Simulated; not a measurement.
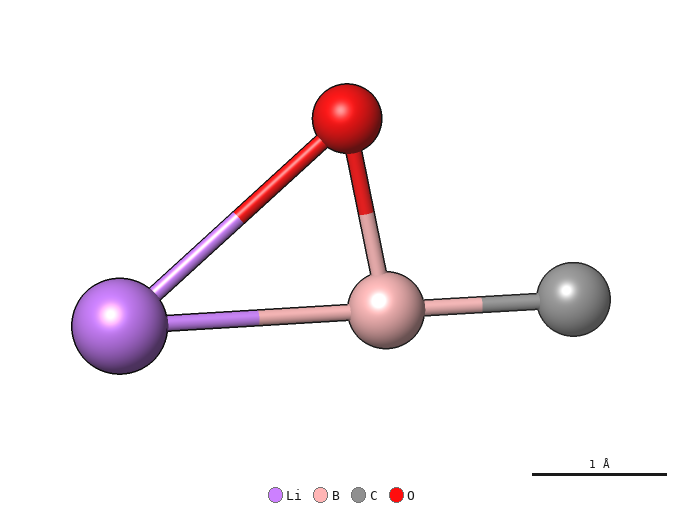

The picture shows the input geometry.

Input file:

```yaml
crystal:
  periodic: [false, false, false]
  atoms:
    - {symbol: Li, position_ang: [-2.144158, 1.099791, 0.862256]}
    - {symbol: B, position_ang: [-0.419206, 0.216626, 0.172943]}
    - {symbol: C, position_ang: [0.792228, -0.406562, -0.319158]}
    - {symbol: O, position_ang: [0.129066, 1.508106, 0.703487]}
basis:
  gaussian: {orbitals: def2-SVP}
hamiltonian: {xc: pbe, dispersion: d4}
relax: {f_tol: 0.03, max_steps: 250}
```

It was started with:

```sh
dft run in.yaml --threads 2 --pin off --events-out ev --progress --plain --max-ram 4352MiB
```

Output (its end):

```
mean field -3953.40418087 eV, -145.2849239334 hartree, gradient 2.2e-5 eV, S^2 0.000000; 5 other end points of the search recorded, 0 dependent functions left out
the calculation of the forces begins
reference -3953.40425761 eV, -145.2849267537 hartree; 11, 11 occupied and 40, 40 virtual orbitals, 591 factors
Total energy: -3953.46071982 eV, -145.2870017016 hartree
Atom 0 at    -1.744075     0.796918     0.283006 Å, force     0.000110     0.000032    -0.000616 eV/Å
Atom 1 at     0.235035     0.595927     0.474898 Å, force    -0.003900     0.005330     0.000573 eV/Å
Atom 2 at     0.101675    -0.494206    -0.553794 Å, force     0.000774    -0.001465     0.000646 eV/Å
Atom 3 at    -0.234705     1.519322     1.215417 Å, force     0.003016    -0.003897    -0.000603 eV/Å
Dipole moment:    -1.066829     0.393669     0.170947 e Å
```

The run behind this (4 atoms in its input) needed 13 s on 2 threads of Arm Neoverse V1. The host was shared, so the time is rough. The program was a development build.
